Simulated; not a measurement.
**Geometry relaxation of CH6BClO (part 1 of 2)**

- system: CH6BClO
- method: RKS revPBE/def2-SVP

It belongs to a series of runs on one base structure; here: end point B relaxed.

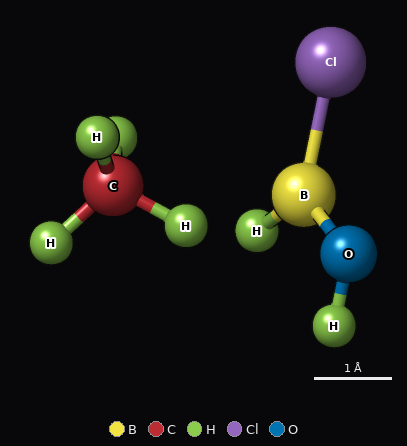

**Figure 1.** The input geometry (ball-and-stick view, seen at a tilt).

**Input**
```yaml
crystal:
  periodic: [false, false, false]
  atoms:
    - { symbol: B, position_ang: [0.035819, -0.490228, -0.463612] }
    - { symbol: C, position_ang: [-0.036239, -0.150631, 2.33427] }
    - { symbol: H, position_ang: [-0.955977, -0.087609, 2.949546] }
    - { symbol: H, position_ang: [0.832198, -0.337727, 2.998796] }
    - { symbol: H, position_ang: [0.115723, 0.804319, 1.800516] }
    - { symbol: Cl, position_ang: [1.630444, 0.244734, -0.746331] }
    - { symbol: H, position_ang: [-0.952944, 0.209932, -0.472427] }
    - { symbol: O, position_ang: [-0.01755, -1.873882, -0.405526] }
    - { symbol: H, position_ang: [-0.937733, -2.18506, -0.323785] }
    - { symbol: H, position_ang: [-0.12434, -1.000247, 1.630254] }
basis:
  gaussian: { orbitals: def2-SVP }
hamiltonian:
  xc: revpbe
relax:
  f_tol: 0.03
  max_steps: 50
output:
  orbitals: {}
```

Run on 2 threads of Arm Neoverse V2, 24 GiB of memory available, shared host.

Launched with:
```bash
dft run input.yaml --threads 2 --pin off --max-ram 3072MiB --backend cpu --events-out ev --progress --plain --runs-dir out
```

**The program's output**
```
The last accepted step is kept in [file] (removed where the run ends without a failure and the disk answers)
Engine: dft, aarch64-unknown-linux-gnu
Functional definition: revPBE
  parameter kappa = 1.245
  parameter beta = 0.06672455060314922
  exchange = pbe_x(kappa = kappa, mu = beta*pi^2/3)
  correlation = pbe_c(beta = beta)
998 factors; their error is unknown
mean field evaluation 1: about -16363.7342 eV, gradient 6.4e1 eV
mean field evaluation 2: about -16343.3346 eV, gradient 1.1e2 eV
mean field evaluation 4: about -16372.6757 eV, gradient 5.7e0 eV
mean field evaluation 8: about -16372.7558 eV, gradient 1.0e-1 eV
mean field evaluation 16: about -16372.7203 eV, gradient 7.3e-5 eV
mean field -16372.72026789 eV, -601.6863720164 hartree, gradient 7.3e-5 eV, S^2 0.000000; 0 other end points of the search recorded, 0 dependent functions left out
the calculation of the forces begins
reference -16372.72030723 eV, -601.6863734624 hartree; 21, 21 occupied and 69, 69 virtual orbitals, 998 factors
relax step   1: F+E_penalty+E_count = -16372.72026789 eV  Δ(F+E_penalty+E_count) = +0.000e0 eV  max|allowed force component| = 8.217e-1 eV/Å  Δτ_max = 0.0000 Å  (26 SCF iters, accepted)
these checks for a lower state are left out or cut short: starts, cluster_reference, orbital_swaps, neighbouring_geometries, increment
998 factors; their error is unknown
mean field -16372.85595649 eV, -601.6913584808 hartree, gradient 1.5e-5 eV, S^2 0.000000; 0 other end points of the search recorded, 0 dependent functions left out
[... from here on the field's lines of each further geometry are left out, up to the last ...]
relax step   2: F+E_penalty+E_count = -16372.85595649 eV  Δ(F+E_penalty+E_count) = -1.357e-1 eV  max|allowed force component| = 4.995e-1 eV/Å  Δτ_max = 0.1946 Å  (28 SCF iters, accepted)
relax step   3: F+E_penalty+E_count = -16372.92812949 eV  Δ(F+E_penalty+E_count) = -7.217e-2 eV  max|allowed force component| = 5.405e-1 eV/Å  Δτ_max = 0.1950 Å  (29 SCF iters, accepted)
relax step   4: F+E_penalty+E_count = -16372.96993721 eV  Δ(F+E_penalty+E_count) = -4.181e-2 eV  max|allowed force component| = 3.619e-1 eV/Å  Δτ_max = 0.1901 Å  (27 SCF iters, accepted)
relax step   5: F+E_penalty+E_count = -16372.99732542 eV  Δ(F+E_penalty+E_count) = -2.739e-2 eV  max|allowed force component| = 2.818e-1 eV/Å  Δτ_max = 0.1998 Å  (28 SCF iters, accepted)
relax step   6: F+E_penalty+E_count = -16373.00432070 eV  Δ(F+E_penalty+E_count) = -6.995e-3 eV  max|allowed force component| = 2.441e-1 eV/Å  Δτ_max = 0.1078 Å  (28 SCF iters, accepted)
relax step   7: F+E_penalty+E_count = -16373.00550498 eV  Δ(F+E_penalty+E_count) = -1.184e-3 eV  max|allowed force component| = 2.157e-1 eV/Å  Δτ_max = 0.0618 Å  (27 SCF iters, accepted)
relax step   8: F+E_penalty+E_count = -16373.00633606 eV  Δ(F+E_penalty+E_count) = -8.311e-4 eV  max|allowed force component| = 1.617e-1 eV/Å  Δτ_max = 0.0443 Å  (27 SCF iters, accepted)
relax step   9: F+E_penalty+E_count = -16373.00771340 eV  Δ(F+E_penalty+E_count) = -1.377e-3 eV  max|allowed force component| = 1.353e-1 eV/Å  Δτ_max = 0.0691 Å  (27 SCF iters, accepted)
relax step  10: F+E_penalty+E_count = -16373.00454527 eV  Δ(F+E_penalty+E_count) = +3.168e-3 eV  max|allowed force component| = 3.064e-1 eV/Å  Δτ_max = 0.1301 Å  (28 SCF iters, rejected (line search))
relax step  11: F+E_penalty+E_count = -16373.00963330 eV  Δ(F+E_penalty+E_count) = -1.920e-3 eV  max|allowed force component| = 5.944e-2 eV/Å  Δτ_max = 0.0637 Å  (28 SCF iters, accepted)
relax step  12: F+E_penalty+E_count = -16373.00955926 eV  Δ(F+E_penalty+E_count) = +7.404e-5 eV  max|allowed force component| = 2.203e-1 eV/Å  Δτ_max = 0.0975 Å  (28 SCF iters, rejected (line search))
relax step  13: F+E_penalty+E_count = -16373.01084629 eV  Δ(F+E_penalty+E_count) = -1.213e-3 eV  max|allowed force component| = 1.636e-2 eV/Å  Δτ_max = 0.0487 Å  (28 SCF iters, accepted)
relax step  14: F+E_penalty+E_count = -16373.01155572 eV  Δ(F+E_penalty+E_count) = -7.094e-4 eV  max|allowed force component| = 5.157e-2 eV/Å  Δτ_max = 0.0478 Å  (27 SCF iters, accepted)
relax step  15: F+E_penalty+E_count = -16373.01213982 eV  Δ(F+E_penalty+E_count) = -5.841e-4 eV  max|allowed force component| = 9.141e-2 eV/Å  Δτ_max = 0.0731 Å  (27 SCF iters, accepted)
relax step  16: F+E_penalty+E_count = -16373.01225373 eV  Δ(F+E_penalty+E_count) = -1.139e-4 eV  max|allowed force component| = 1.091e-1 eV/Å  Δτ_max = 0.0488 Å  (27 SCF iters, accepted)
relax step  17: F+E_penalty+E_count = -16373.01319331 eV  Δ(F+E_penalty+E_count) = -9.396e-4 eV  max|allowed force component| = 2.033e-1 eV/Å  Δτ_max = 0.1065 Å  (27 SCF iters, accepted)
relax step  18: F+E_penalty+E_count = -16373.01455073 eV  Δ(F+E_penalty+E_count) = -1.357e-3 eV  max|allowed force component| = 1.159e-1 eV/Å  Δτ_max = 0.0301 Å  (28 SCF iters, accepted)
relax step  19: F+E_penalty+E_count = -16373.01627626 eV  Δ(F+E_penalty+E_count) = -1.726e-3 eV  max|allowed force component| = 6.087e-2 eV/Å  Δτ_max = 0.1081 Å  (27 SCF iters, accepted)
relax step  20: F+E_penalty+E_count = -16373.01657987 eV  Δ(F+E_penalty+E_count) = -3.036e-4 eV  max|allowed force component| = 1.895e-1 eV/Å  Δτ_max = 0.1592 Å  (27 SCF iters, accepted)
relax step  21: F+E_penalty+E_count = -16373.01886570 eV  Δ(F+E_penalty+E_count) = -2.286e-3 eV  max|allowed force component| = 6.617e-2 eV/Å  Δτ_max = 0.0200 Å  (28 SCF iters, accepted)
relax step  22: F+E_penalty+E_count = -16373.02054612 eV  Δ(F+E_penalty+E_count) = -1.680e-3 eV  max|allowed force component| = 4.385e-2 eV/Å  Δτ_max = 0.0892 Å  (27 SCF iters, accepted)
relax step  23: F+E_penalty+E_count = -16373.01970319 eV  Δ(F+E_penalty+E_count) = +8.429e-4 eV  max|allowed force component| = 1.640e-1 eV/Å  Δτ_max = 0.1956 Å  (26 SCF iters, rejected (line search))
relax step  24: F+E_penalty+E_count = -16373.02090378 eV  Δ(F+E_penalty+E_count) = -3.577e-4 eV  max|allowed force component| = 1.125e-1 eV/Å  Δτ_max = 0.0956 Å  (27 SCF iters, accepted)
relax step  25: F+E_penalty+E_count = -16373.01642425 eV  Δ(F+E_penalty+E_count) = +4.480e-3 eV  max|allowed force component| = 3.386e-1 eV/Å  Δτ_max = 0.0960 Å  (27 SCF iters, rejected (line search))
relax step  26: F+E_penalty+E_count = -16373.02246322 eV  Δ(F+E_penalty+E_count) = -1.559e-3 eV  max|allowed force component| = 4.448e-2 eV/Å  Δτ_max = 0.0468 Å  (27 SCF iters, accepted)
relax step  27: F+E_penalty+E_count = -16373.02299955 eV  Δ(F+E_penalty+E_count) = -5.363e-4 eV  max|allowed force component| = 5.892e-2 eV/Å  Δτ_max = 0.0488 Å  (27 SCF iters, accepted)
relax step  28: F+E_penalty+E_count = -16373.02349056 eV  Δ(F+E_penalty+E_count) = -4.910e-4 eV  max|allowed force component| = 8.625e-2 eV/Å  Δτ_max = 0.0732 Å  (28 SCF iters, accepted)
relax step  29: F+E_penalty+E_count = -16373.02409807 eV  Δ(F+E_penalty+E_count) = -6.075e-4 eV  max|allowed force component| = 1.029e-1 eV/Å  Δτ_max = 0.0510 Å  (27 SCF iters, accepted)
relax step  30: F+E_penalty+E_count = -16373.02456515 eV  Δ(F+E_penalty+E_count) = -4.671e-4 eV  max|allowed force component| = 9.973e-2 eV/Å  Δτ_max = 0.0457 Å  (27 SCF iters, accepted)
relax step  31: F+E_penalty+E_count = -16373.02518362 eV  Δ(F+E_penalty+E_count) = -6.185e-4 eV  max|allowed force component| = 7.288e-2 eV/Å  Δτ_max = 0.0795 Å  (27 SCF iters, accepted)
relax step  32: F+E_penalty+E_count = -16373.02523203 eV  Δ(F+E_penalty+E_count) = -4.841e-5 eV  max|allowed force component| = 7.190e-2 eV/Å  Δτ_max = 0.0419 Å  (27 SCF iters, accepted)
relax step  33: F+E_penalty+E_count = -16373.02461997 eV  Δ(F+E_penalty+E_count) = +6.121e-4 eV  max|allowed force component| = 1.530e-1 eV/Å  Δτ_max = 0.1232 Å  (27 SCF iters, rejected (line search))
relax step  34: F+E_penalty+E_count = -16373.02517084 eV  Δ(F+E_penalty+E_count) = +6.120e-5 eV  max|allowed force component| = 1.975e-1 eV/Å  Δτ_max = 0.0611 Å  (28 SCF iters, rejected (line search))
relax step  35: F+E_penalty+E_count = -16373.02588612 eV  Δ(F+E_penalty+E_count) = -6.541e-4 eV  max|allowed force component| = 1.242e-2 eV/Å  Δτ_max = 0.0298 Å  (28 SCF iters, accepted)
relax step  36: F+E_penalty+E_count = -16373.02606894 eV  Δ(F+E_penalty+E_count) = -1.828e-4 eV  max|allowed force component| = 1.268e-2 eV/Å  Δτ_max = 0.0444 Å  (27 SCF iters, accepted)
relax step  37: F+E_penalty+E_count = -16373.02609562 eV  Δ(F+E_penalty+E_count) = -2.669e-5 eV  max|allowed force component| = 5.363e-2 eV/Å  Δτ_max = 0.0778 Å  (28 SCF iters, accepted)
the calculation of the forces begins
reference -16373.02626614 eV, -601.6976172447 hartree; 21, 21 occupied and 69, 69 virtual orbitals, 998 factors
relax step  38: F+E_penalty+E_count = -16373.02621948 eV  Δ(F+E_penalty+E_count) = -1.239e-4 eV  max|allowed force component| = 2.384e-2 eV/Å  Δτ_max = 0.0177 Å  (28 SCF iters, accepted)
998 factors; their error is unknown
mean field evaluation 288: about -16373.0262 eV, gradient 2.9e-2 eV
```

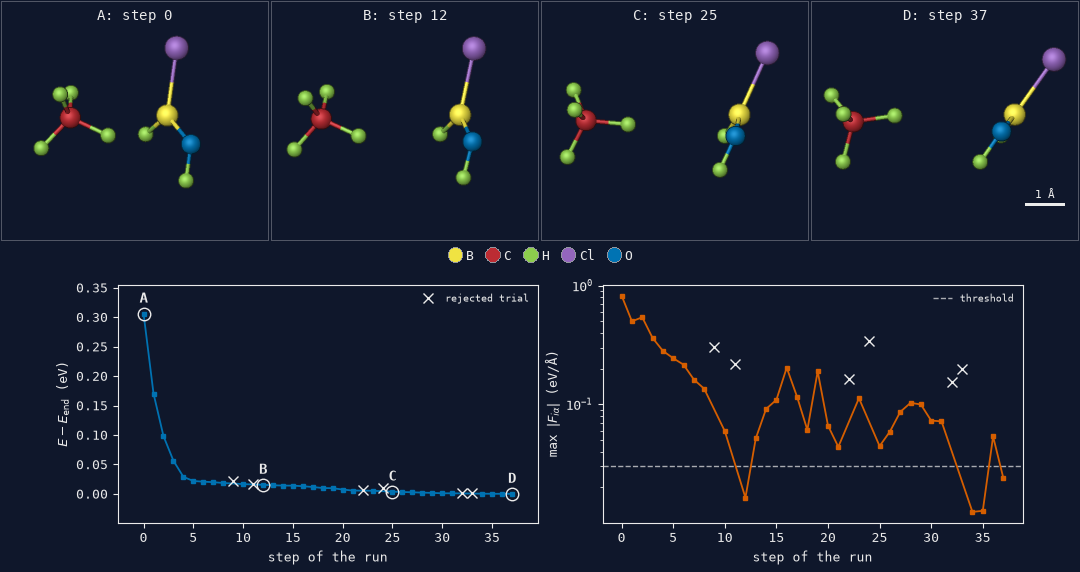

**Figure 2.** Frames of the relaxation (ball-and-stick view, seen at a tilt) above the curves, on which the letters mark them (the first geometry is step 0 here and step 1 in the log).

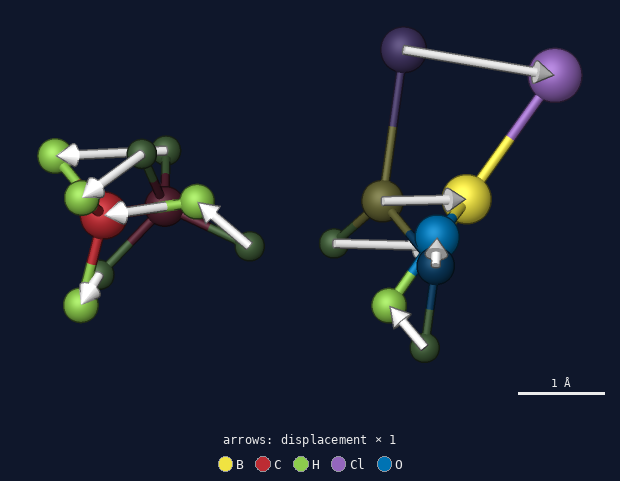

**Figure 3.** Start (faint) and end (solid) with the displacements as white arrows, at true length (ball-and-stick view, seen at a tilt). The two geometries are laid on each other by the best rigid fit. After 37 geometry steps the energy has fallen by 0.306 eV. Largest force component: 0.82 eV/Å at the start, 0.024 eV/Å at the end. The line search rejected the trial steps at points 9, 11, 22, 24, 32, 33 (counted from 0) and went back. Cl6 moves most after the best rigid fit: 1.90 Å. By element the largest moves are Cl 1.90 Å, H 1.44 Å, B 1.08 Å, C 0.82 Å, O 0.40 Å. Among the contacts that change: B1–O8 1.386 → 1.359 Å, B1–Cl6 1.778 → 1.773 Å, B1–H7 1.212 → 1.216 Å. Among the angles that change: H5–C2–H10 111.5° → 109.3°. (Atoms are counted from 1 in the order of the input.)

```
mean field -16373.02621948 eV, -601.6976155300 hartree, gradient 8.0e-6 eV, S^2 0.000000; 1 other end points of the search recorded, 0 dependent functions left out
the calculation of the forces begins
reference -16373.02626614 eV, -601.6976172447 hartree; 21, 21 occupied and 69, 69 virtual orbitals, 998 factors
Total energy: -16373.02626614 eV, -601.6976172447 hartree
Atom 0 at     0.049848    -0.631468    -1.538682 Å, force     0.003359     0.011596    -0.023835 eV/Å
Atom 1 at    -0.087580    -0.135993     3.150674 Å, force    -0.008287     0.007696    -0.018653 eV/Å
Atom 2 at    -1.165375    -0.336062     3.311023 Å, force     0.021861     0.004697    -0.003509 eV/Å
Atom 3 at     0.503550    -0.668174     3.919962 Å, force    -0.000115    -0.001671     0.001148 eV/Å
Atom 4 at     0.100103     0.952447     3.229467 Å, force    -0.005666    -0.020435    -0.002275 eV/Å
Atom 5 at     1.473885    -0.356667    -2.558232 Å, force    -0.015174    -0.005450     0.014747 eV/Å
Atom 6 at    -0.959097     0.014535    -1.747938 Å, force     0.002672    -0.000421     0.001918 eV/Å
Atom 7 at     0.144238    -1.566214    -0.556081 Å, force     0.009588    -0.009379     0.011925 eV/Å
Atom 8 at    -0.687674    -1.649923    -0.054884 Å, force    -0.000819     0.004103    -0.005258 eV/Å
Atom 9 at     0.217504    -0.488880     2.146391 Å, force    -0.007420     0.009263     0.023793 eV/Å
Dipole moment:    -0.391505    -0.065017     0.265884 e Å
```

**Trajectory as extended XYZ (Å, eV, eV/Å), 21 of the 38 frames kept, from step=1 to step=38**
```
10
Properties=species:S:1:pos:R:3:forces:R:3 step=1 energy=-16372.72027
B     0.0358   -0.4902   -0.4636    0.0527  -0.8217  -0.5598
C    -0.0362   -0.1506    2.3343    0.0035  -0.0463   0.5273
H    -0.9560   -0.0876    2.9495    0.0048   0.0100  -0.0269
H     0.8322   -0.3377    2.9988   -0.0356   0.0330  -0.0451
H     0.1157    0.8043    1.8005   -0.0052  -0.0189   0.0192
Cl    1.6304    0.2447   -0.7463   -0.0646  -0.0381   0.0159
H    -0.9529    0.2099   -0.4724   -0.0198   0.0327   0.0066
O    -0.0175   -1.8739   -0.4055    0.0570   0.6638  -0.2557
H    -0.9377   -2.1851   -0.3238   -0.0033   0.0110   0.0016
H    -0.1243   -1.0002    1.6303    0.0104   0.1744   0.3167
10
Properties=species:S:1:pos:R:3:forces:R:3 step=3 energy=-16372.92813
B     0.0427   -0.5382   -0.6967    0.2205  -0.3963  -0.3011
C    -0.0478   -0.1118    2.5422    0.0287  -0.0034   0.0383
H    -0.9756   -0.0350    3.1390    0.0236   0.0219   0.0857
H     0.8286   -0.2813    3.1949   -0.0310   0.0394   0.0969
H     0.1019    0.8183    1.9634   -0.0010  -0.0041   0.0206
Cl    1.6509    0.1975   -0.9813   -0.3616  -0.1328   0.0470
H    -0.9386    0.1811   -0.6009    0.1400  -0.0812   0.0108
O    -0.0159   -1.9120   -0.6625   -0.2061   0.5405   0.1500
H    -0.9238   -2.2147   -0.4508    0.2061   0.0570  -0.1293
H    -0.1330   -0.9704    1.8544   -0.0192  -0.0410  -0.0189
10
Properties=species:S:1:pos:R:3:forces:R:3 step=5 energy=-16372.99733
B     0.0525   -0.5678   -0.9824    0.1825  -0.1562   0.0933
C    -0.0577   -0.0923    2.7866    0.0194  -0.0262   0.0186
H    -0.9799    0.0470    3.3813    0.0011   0.0117   0.0288
H     0.8123   -0.2076    3.4603   -0.0118   0.0197   0.0328
H     0.0994    0.7843    2.1317    0.0067   0.0234  -0.0154
Cl    1.6478    0.1643   -1.3023   -0.2470  -0.0974  -0.0001
H    -0.9233    0.1545   -0.8718    0.0726  -0.0471  -0.0670
O    -0.0001   -1.9259   -0.8395   -0.1540   0.2818   0.0065
H    -0.9095   -2.2196   -0.6303    0.1424   0.0252  -0.0621
H    -0.1522   -1.0033    2.1681   -0.0119  -0.0348  -0.0353
10
Properties=species:S:1:pos:R:3:forces:R:3 step=7 energy=-16373.00550
B     0.0581   -0.5741   -1.0831    0.0400  -0.1780   0.0267
C    -0.0594   -0.0897    2.8852    0.0060   0.0081   0.0291
H    -0.9965    0.0712    3.4528    0.0018  -0.0071  -0.0262
H     0.7844   -0.1877    3.5956   -0.0038  -0.0032  -0.0243
H     0.1221    0.7735    2.2158    0.0003  -0.0189   0.0120
Cl    1.6311    0.1474   -1.4700   -0.0306  -0.0154   0.0093
H    -0.9184    0.1452   -1.0049   -0.0082   0.0034  -0.0190
O     0.0089   -1.9229   -0.8837   -0.0108   0.2157  -0.0347
H    -0.9007   -2.2142   -0.6886    0.0061  -0.0184   0.0172
H    -0.1401   -1.0150    2.2826   -0.0008   0.0137   0.0098
10
Properties=species:S:1:pos:R:3:forces:R:3 step=8 energy=-16373.00634
B     0.0566   -0.5733   -1.1097    0.0069  -0.1394   0.0200
C    -0.0581   -0.0920    2.9076   -0.0015   0.0186   0.0191
H    -1.0078    0.0770    3.4527    0.0191  -0.0120  -0.0339
H     0.7699   -0.1853    3.6374   -0.0130  -0.0036  -0.0335
H     0.1401    0.7645    2.2334   -0.0011  -0.0273   0.0259
Cl    1.6245    0.1461   -1.5138    0.0048  -0.0027   0.0053
H    -0.9218    0.1446   -1.0438   -0.0128   0.0047  -0.0125
O     0.0112   -1.9171   -0.8868   -0.0005   0.1617  -0.0288
H    -0.8968   -2.2088   -0.6856   -0.0018  -0.0175   0.0201
H    -0.1284   -1.0220    2.3104   -0.0001   0.0174   0.0184
```
